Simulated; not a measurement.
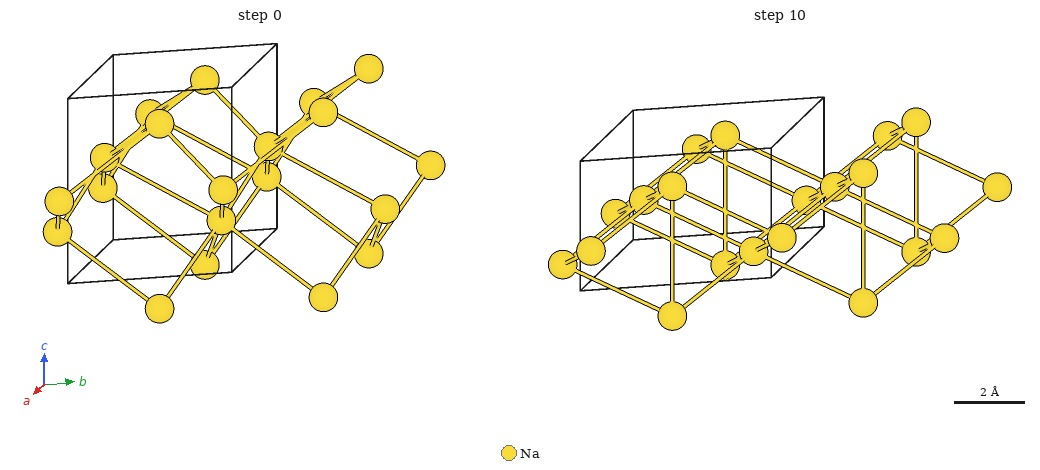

The structure of a crystal of Na (built on the trigonal selenium_152 type) (coarse preliminary run) before (left) and after (right) a relaxation, at one scale.

Style: ball-and-stick. Shown: the cell of the calculation, repeated 2 × 2 × 1 with one cell outlined, slightly off an axis.

Case: trigonal selenium type (P3_121, No. 152).

These are results of an electronic-structure code, DFT PBE, scalar-relativistic, plane waves, PAW, not measurements.

The input:
```yaml
crystal:
  lattice:
    - [4.8635901955, 0.0, 0.0]
    - [-2.4317950978, 4.211992663, 0.0]
    - [0.0, 0.0, 5.5179058849]
  atoms:
    - { symbol: Na, position: [0.2254, 0.0, 0.3333333333] }
    - { symbol: Na, position: [0.0, 0.2254, 0.6666666667] }
    - { symbol: Na, position: [0.7746, 0.7746, 0.0] }
basis:
  ecutwfc: 420
kpoints:
  mp_grid: { grid: [6, 6, 4] }
hamiltonian:
  xc: pbe
scf:
  occupations: { method: gaussian, width: 0.1 }
  lower_state_search: "off"
output:
  forces: true
  stress: true
  eigenvalues: true
relax:
  adjacent_minimum: "off"
  f_tol: 0.04
  max_steps: 70
  cell: { stress_tol: 0.4 }
```

> What changed between the two?

The largest moves relative to the cell, 0.61 Å, are those of Na1, Na2 and Na3. Na3 goes along [−1 −1 0]. The drawn cell changes as follows: a = b 4.864 → 5.666 Å (+16.5 %), c 5.518 → 3.867 Å (−29.9 %); the volume changes by −4.9 %. Among the contacts that change: Na1–Na1 5.518 → 3.867 Å, Na1–Na2 2.644 → 3.512 Å, Na1–Na2 (another image) 3.827 → 3.518 Å. Bond angles that change, for instance: Na2–Na1–Na3 103.1° → 72.7°, Na2–Na1–Na2 78.9° → 107.3°, Na2–Na1–Na3 99.0° → 72.7°. The space group (tolerance 0.01 Å) goes from P3_121 (No. 152) to R-3m (No. 166). Over 9 accepted moves (10 points after the start) the energy falls by 361 meV per atom. The largest force component goes from 1.1 to 0.0036 eV/Å. Pressure: 1.66 GPa at the start and 0.31 GPa at the end. The SCF was repeated once at an unchanged geometry on a basis and grid sized afresh for the cell, which shifted the energy by 7.1 meV per atom at most.

Run time: the PBE cell relaxation behind this (3 atoms in its input) took 30 s of wall time on one thread (processor not recorded). The program was a development build.
